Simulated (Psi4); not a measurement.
**SiH3O4: single-point calculation**

SiH3O4, multiplicity 2, SMILES [O][Si](O)(O)O, computed with MP2/6-311+G**, UHF (Psi4 1.11).

The geometry comes from this level: PBE0-D4/def2-TZVP.

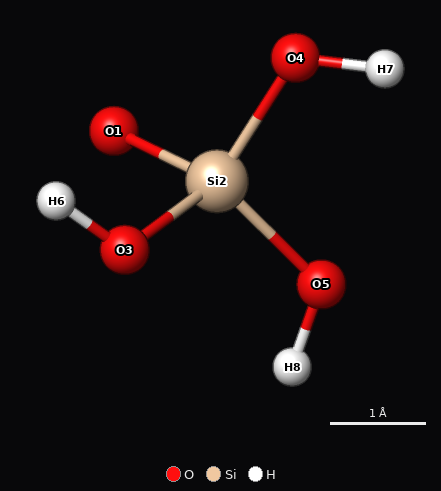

Figure 1. The structure as given in the input (ball-and-stick view, seen at a tilt; atoms are numbered from 1 in the order of the input). Bond lengths as drawn: H–O 0.96 Å and O–Si 1.62 to 1.66 Å.

The input (h3o4si.in):
```
memory 1600 mb

molecule molecule1 {
  0 2
  O     -1.417600     0.247800     1.193000
  Si    -0.195800     0.058700     0.091000
  O      1.117100    -0.067300     1.049800
  O     -0.249900     1.339100    -0.902700
  O     -0.266300    -1.263500    -0.849700
  H      1.271400     0.633000     1.686700
  H     -0.094000     1.173100    -1.833800
  H     -0.165000    -2.120800    -0.434300
  symmetry c1
}

set {
  basis           6-311+G**
  reference       uhf
  puream          true
  scf_type        df
  num_frozen_docc 9
  d_convergence   0.01
  e_convergence   0.01
  maxiter         100
}

E, wfn = energy("mp2", return_wfn=True)
print_variables()
```

Run on 1 thread of AMD EPYC (Zen 5), 16 GiB of memory available, shared host.

Command:
```bash
psi4 h3o4si.in h3o4si.out -n 1
```

Log:
```
Psi4 1.11 release

   => Loading Basis Set <=

    Name: 6-311+G**
    Role: ORBITAL
    Keyword: BASIS

         ---------------------------------------------------------
                                   SCF
                              UHF Reference
                        1 Threads,   1525 MiB Core
         ---------------------------------------------------------

  ==> Geometry <==

    Molecular point group: c1
    Full point group: C1

    Geometry (in Angstrom), charge = 0, multiplicity = 2:

       Center              X                  Y                   Z               Mass
    ------------   -----------------  -----------------  -----------------  -----------------
         O           -1.233133840446     0.190720854359     1.089779840326    15.994914619570
         SI          -0.011333840446     0.001620854359    -0.012220159674    27.976926534650
         O            1.301566159554    -0.124379145641     0.946579840326    15.994914619570
         O           -0.065433840446     1.282020854359    -1.005920159674    15.994914619570
         O           -0.081833840446    -1.320579145641    -0.952920159674    15.994914619570
         H            1.455866159554     0.575920854359     1.583479840326     1.007825032230
         H            0.090466159554     1.116020854359    -1.937020159674     1.007825032230
         H            0.019466159554    -2.177879145641    -0.537520159674     1.007825032230

  Running in c1 symmetry.

  Rotational constants: A =      0.14695  B =      0.13831  C =      0.12494 [cm^-1]
  Rotational constants: A =   4405.42485  B =   4146.34925  C =   3745.55468 [MHz]
  Nuclear repulsion =  257.364163159559894

  Charge       = 0
  Multiplicity = 2
  Electrons    = 49
  Nalpha       = 25
  Nbeta        = 24

  ==> Algorithm <==

  SCF Algorithm Type is DF.
  DIIS enabled.
  MOM disabled.
  Fractional occupation disabled.
  Guess Type is SAD.
  Energy threshold   = 1.00e-02
  Density threshold  = 1.00e-02
  Integral threshold = 1.00e-12

  ==> Primary Basis <==

  Basis Set: 6-311+G**
    Blend: 6-311+G**
    Number of shells: 66
    Number of basis functions: 136
    Number of Cartesian functions: 141
    Spherical Harmonics?: true
    Max angular momentum: 2

   => Loading Basis Set <=

    Name: (6-311+G** AUX)
    Role: JKFIT
    Keyword: DF_BASIS_SCF

  ==> Integral Setup <==

  DFHelper Memory: AOs need 0.095 GiB; user supplied 1.118 GiB.
  SCF_SUBTYPE=INCORE selected. In-core MEM_DF algorithm will be used.
  Using in-core AOs.

  ==> MemDFJK: Density-Fitted J/K Matrices <==

    J tasked:                   Yes
    K tasked:                   Yes
    wK tasked:                   No
    Memory [MiB]:              1144
    Algorithm:                 Core
    Schwarz Cutoff:           1E-12
    Mask sparsity (%):       2.1843
    Fitting Condition:        1E-10

   => Auxiliary Basis Set <=

  Basis Set: (6-311+G** AUX)
    Blend: HEAVY-AUG-CC-PVTZ-JKFIT
    Number of shells: 192
    Number of basis functions: 652
    Number of Cartesian functions: 809
    Spherical Harmonics?: true
    Max angular momentum: 4

  Minimum eigenvalue in the overlap matrix is 8.0328673178E-04.
  Reciprocal condition number of the overlap matrix is 9.8174713156E-05.
    Using symmetric orthogonalization.

  ==> Pre-Iterations <==

  SCF Guess: Superposition of Atomic Densities via on-the-fly atomic UHF (no occupation information).

   -------------------------
    Irrep   Nso     Nmo
   -------------------------
     A        136     136
   -------------------------
    Total     136     136
   -------------------------

  ==> Iterations <==

                           Total Energy        Delta E     RMS |[F,P]|

   @DF-UHF iter SAD:  -588.86660380513422   -5.88867e+02   0.00000e+00
   @DF-UHF iter   1:  -590.13827479981501   -1.27167e+00   5.44292e-03 DIIS/ADIIS
   @DF-UHF iter   2:  -590.31695216408229   -1.78677e-01   3.08674e-03 DIIS/ADIIS
   @DF-UHF iter   3:  -590.37746013731851   -6.05080e-02   4.94833e-04 DIIS/ADIIS
   @DF-UHF iter   4:  -590.38248034087223   -5.02020e-03   1.91007e-04 DIIS/ADIIS
  Energy and wave function converged.

  ==> Post-Iterations <==

   @Spin Contamination Metric:   6.176744354E-03
   @S^2 Expected:                7.500000000E-01
   @S^2 Observed:                7.561767444E-01
   @S   Expected:                5.000000000E-01
   @S   Observed:                5.000000000E-01

    Orbital Energies [Eh]
    ---------------------

    Alpha Occupied:

       1A    -68.866459     2A    -20.616971     3A    -20.585613
       4A    -20.584559     5A    -20.581141     6A     -6.204421
       7A     -4.313632     8A     -4.313483     9A     -4.313090
      10A     -1.410734    11A     -1.367821    12A     -1.361974
      13A     -1.356895    14A     -0.802212    15A     -0.742633
      16A     -0.739014    17A     -0.675205    18A     -0.643084
      19A     -0.599573    20A     -0.585271    21A     -0.575207
      22A     -0.562306    23A     -0.555035    24A     -0.535727
      25A     -0.521898

    Alpha Virtual:

      26A      0.051902    27A      0.070722    28A      0.072406
      29A      0.084226    30A      0.203602    31A      0.205585
      32A      0.213788    33A      0.238453    34A      0.244956
      35A      0.251344    36A      0.253664    37A      0.266342
      38A      0.271052    39A      0.283527    40A      0.292949
      41A      0.302273    42A      0.319654    43A      0.328013
      44A      0.338906    45A      0.356934    46A      0.364995
      47A      0.372581    48A      0.376399    49A      0.437076
      50A      0.464216    51A      0.465672    52A      0.478737
      53A      0.484786    54A      0.499120    55A      0.508180
      56A      0.652704    57A      0.698873    58A      0.728602
      59A      0.779573    60A      0.880605    61A      0.891818
      62A      1.134620    63A      1.136095    64A      1.158380
      65A      1.233728    66A      1.264319    67A      1.278476
      68A      1.287655    69A      1.306354    70A      1.317553
      71A      1.322448    72A      1.334430    73A      1.359769
      74A      1.369427    75A      1.375092    76A      1.385293
      77A      1.504566    78A      1.521237    79A      1.541902
      80A      1.607472    81A      1.634073    82A      1.670757
      83A      1.714676    84A      1.766153    85A      1.787648
      86A      1.857964    87A      1.972334    88A      2.000287
      89A      2.040172    90A      2.333582    91A      2.345783
      92A      2.379111    93A      2.785962    94A      2.793056
      95A      2.820872    96A      3.103430    97A      3.107045
      98A      3.122235    99A      3.174993   100A      3.276607
     101A      3.319319   102A      3.340617   103A      3.368066
     104A      3.452137   105A      3.476318   106A      3.478036
     107A      3.491086   108A      3.513985   109A      3.547907
     110A      3.773057   111A      3.805682   112A      3.814076
     113A      4.197167   114A      4.240926   115A      4.259630
     116A      5.422651   117A      5.463845   118A      5.491993
     119A      5.523281   120A      5.528309   121A      5.538083
     122A      5.619320   123A      5.628817   124A      5.656399
     125A      6.028985   126A      6.064160   127A      6.077247
     128A      6.436210   129A     12.297276   130A     12.361382
     131A     12.383667   132A     51.518527   133A     51.586927
     134A     51.591773   135A     51.596190   136A    144.137532

    Beta Occupied:

       1A    -68.866911     2A    -20.584499     3A    -20.581426
       4A    -20.581183     5A    -20.580062     6A     -6.205093
       7A     -4.314300     8A     -4.314103     9A     -4.313880
      10A     -1.397308    11A     -1.358890    12A     -1.358309
      13A     -1.218111    14A     -0.797806    15A     -0.739361
      16A     -0.735526    17A     -0.625095    18A     -0.599539
      19A     -0.578728    20A     -0.574293    21A     -0.548873
      22A     -0.529914    23A     -0.524389    24A     -0.502681

    Beta Virtual:

      25A      0.043972    26A      0.052616    27A      0.072454
      28A      0.078897    29A      0.092493    30A      0.203909
      31A      0.206625    32A      0.217657    33A      0.239563
      34A      0.247026    35A      0.253917    36A      0.257775
      37A      0.272279    38A      0.277886    39A      0.287966
      40A      0.298108    41A      0.308572    42A      0.329088
      43A      0.338507    44A      0.344794    45A      0.358642
      46A      0.369592    47A      0.376225    48A      0.380215
      49A      0.442407    50A      0.464872    51A      0.471154
      52A      0.480540    53A      0.489448    54A      0.504609
      55A      0.516117    56A      0.662384    57A      0.702597
      58A      0.729468    59A      0.780447    60A      0.882690
      61A      0.907208    62A      1.136815    63A      1.137410
      64A      1.169685    65A      1.264499    66A      1.272852
      67A      1.284319    68A      1.300236    69A      1.317805
      70A      1.323262    71A      1.329582    72A      1.344663
      73A      1.369016    74A      1.373573    75A      1.388568
      76A      1.423345    77A      1.506489    78A      1.524344
      79A      1.548189    80A      1.612106    81A      1.634811
      82A      1.672018    83A      1.715811    84A      1.766977
      85A      1.793461    86A      1.881621    87A      1.973167
      88A      2.003749    89A      2.043669    90A      2.334039
      91A      2.347202    92A      2.379799    93A      2.786150
      94A      2.793622    95A      2.822037    96A      3.153964
      97A      3.185519    98A      3.224408    99A      3.231418
     100A      3.309212   101A      3.327715   102A      3.358191
     103A      3.395173   104A      3.457974   105A      3.478030
     106A      3.485442   107A      3.497219   108A      3.520007
     109A      3.557814   110A      3.801233   111A      3.809170
     112A      3.817360   113A      4.198958   114A      4.242713
     115A      4.260769   116A      5.470227   117A      5.486870
     118A      5.518286   119A      5.526071   120A      5.544281
     121A      5.572847   122A      5.624601   123A      5.639188
     124A      5.674767   125A      6.030403   126A      6.064749
     127A      6.078516   128A      6.436389   129A     12.296930
     130A     12.361104   131A     12.383196   132A     51.538265
     133A     51.587475   134A     51.593573   135A     51.597400
     136A    144.137173

    Final Occupation by Irrep:
              A
    DOCC [    24 ]
    SOCC [     1 ]
    NA   [    25 ]
    NB   [    24 ]

  @DF-UHF Final Energy:  -590.38248034087223

   => Energetics <=

    Nuclear Repulsion Energy =            257.3641631595598938
    One-Electron Energy =               -1329.6590350753479015
    Two-Electron Energy =                 481.9123915749157732
    Total Energy =                       -590.3824803408722346

  UHF NO Occupations:
  HONO-2 :   23  A 1.9989780
  HONO-1 :   24  A 1.9987234
  HONO-0 :   25  A 1.0000000
  LUNO+0 :   26  A 0.0012766
  LUNO+1 :   27  A 0.0010220
  LUNO+2 :   28  A 0.0004182
  LUNO+3 :   29  A 0.0002677

Computation Completed

Properties will be evaluated at   0.000000,   0.000000,   0.000000 [a0]

Properties computed using the SCF density matrix

 Multipole Moments:

 ------------------------------------------------------------------------------------
     Multipole            Electronic (a.u.)      Nuclear  (a.u.)        Total (a.u.)
 ------------------------------------------------------------------------------------

 L = 1.  Multiply by 2.5417464519 to convert [e a0] to [Debye]
 Dipole X            :         -0.9829743            1.4672624            0.4842881
 Dipole Y            :          0.1830837           -0.4553827           -0.2722990
 Dipole Z            :          0.6674855           -0.8352359           -0.1677505
 Magnitude           :                                                    0.5803636

 ------------------------------------------------------------------------------------

	total time  =          1 seconds =       0.02 minutes

  //>>>>>>>>>>>>>>>>>>>>>>>>>>>>>>>>>>>//
  //               DFMP2               //
  //<<<<<<<<<<<<<<<<<<<<<<<<<<<<<<<<<<<//

   => Loading Basis Set <=

    Name: (6-311+G** AUX)
    Role: RIFIT
    Keyword: DF_BASIS_MP2

	 --------------------------------------------------------
	                          DF-MP2
	      2nd-Order Density-Fitted Moller-Plesset Theory
	              UMP2 Wavefunction,   1 Threads

	 --------------------------------------------------------

	 --------------------------------------------------------
	                 NBF =   136, NAUX =   661
	 --------------------------------------------------------
	   CLASS    FOCC     OCC    AOCC    AVIR     VIR    FVIR
	   ALPHA       9      25      16     111     111       0
	    BETA       9      24      15     112     112       0
	 --------------------------------------------------------

	-----------------------------------------------------------
	 ==================> DF-MP2 Energies <====================
	-----------------------------------------------------------
	 Reference Energy          =    -590.3824803408722346 [Eh]
	 Singles Energy            =      -0.0000000000000000 [Eh]
	 Same-Spin Energy          =      -0.2270401157599610 [Eh]
	 Opposite-Spin Energy      =      -0.6248080548701257 [Eh]
	 Correlation Energy        =      -0.8518481706300867 [Eh]
	 Total Energy              =    -591.2343285115023264 [Eh]
	-----------------------------------------------------------
	 ================> DF-SCS-MP2 Energies <==================
	-----------------------------------------------------------
	 SCS Same-Spin Scale       =       0.3333333333333333 [-]
	 SCS Opposite-Spin Scale   =       1.2000000000000000 [-]
	 SCS Same-Spin Energy      =      -0.0756800385866537 [Eh]
	 SCS Opposite-Spin Energy  =      -0.7497696658441508 [Eh]
	 SCS Correlation Energy    =      -0.8254497044308045 [Eh]
	 SCS Total Energy          =    -591.2079300453029873 [Eh]
	-----------------------------------------------------------

	total time  =          0 seconds =       0.00 minutes

  Variable Map:
  ----------------------------------------------------------------------------
  "CURRENT CORRELATION ENERGY"           =>      -0.851848170630
  "CURRENT ENERGY"                       =>    -591.234328511502
  "CURRENT REFERENCE ENERGY"             =>    -590.382480340872
  "CUSTOM SCS-MP2 CORRELATION ENERGY"    =>      -0.825449704431
  "CUSTOM SCS-MP2 TOTAL ENERGY"          =>    -591.207930045303
  "DD SOLVATION ENERGY"                  =>       0.000000000000
  "HF KINETIC ENERGY"                    =>     590.200890548567
  "HF POTENTIAL ENERGY"                  =>   -1180.583370889440
  "HF TOTAL ENERGY"                      =>    -590.382480340872
  "HF VIRIAL RATIO"                      =>       2.000307674548
  "MP2 CORRELATION ENERGY"               =>      -0.851848170630
  "MP2 DOUBLES ENERGY"                   =>      -0.851848170630
  "MP2 OPPOSITE-SPIN CORRELATION ENERGY" =>      -0.624808054870
  "MP2 SAME-SPIN CORRELATION ENERGY"     =>      -0.227040115760
  "MP2 SINGLES ENERGY"                   =>      -0.000000000000
  "MP2 TOTAL ENERGY"                     =>    -591.234328511502
  "NUCLEAR REPULSION ENERGY"             =>     257.364163159560
  "ONE-ELECTRON ENERGY"                  =>   -1329.659035075348
  "PCM POLARIZATION ENERGY"              =>       0.000000000000
  "PE ENERGY"                            =>       0.000000000000
  "SCF ITERATION ENERGY"                 =>    -590.382480340872
  "SCF ITERATIONS"                       =>       4.000000000000
  "SCF TOTAL ENERGY"                     =>    -590.382480340872
  "SCS-MP2 CORRELATION ENERGY"           =>      -0.825449704431
  "SCS-MP2 TOTAL ENERGY"                 =>    -591.207930045303
  "TWO-ELECTRON ENERGY"                  =>     481.912391574916

  Array Variable Map:
  ----------------------------------------------------------------------------
  "CURRENT DIPOLE"                       =>       0.484288098979 ... -0.167750470910 1 by 3
  "SCF DIPOLE"                           =>       0.484288098979 ... -0.167750470910 1 by 3
  "SCF TOTAL ENERGIES"                   =>    -588.866603805134 ... -590.382480340872 1 by 5

    Psi4 run time: 0:00:01.77
```

Summary:

```tsv
quantity	value
outcome	converged
total energy	−591.234329 hartree
SCF energy	−590.382480 hartree
MP2 energy	−591.234329 hartree
correlation energy	−0.851848 hartree
basis functions	136
⟨S²⟩	0.756
wall time	2.4 s
peak memory	0.31 GiB
```

Notes:

These settings are looser than, or depart from, a standard set-up, so the numbers are not reference values for this system.
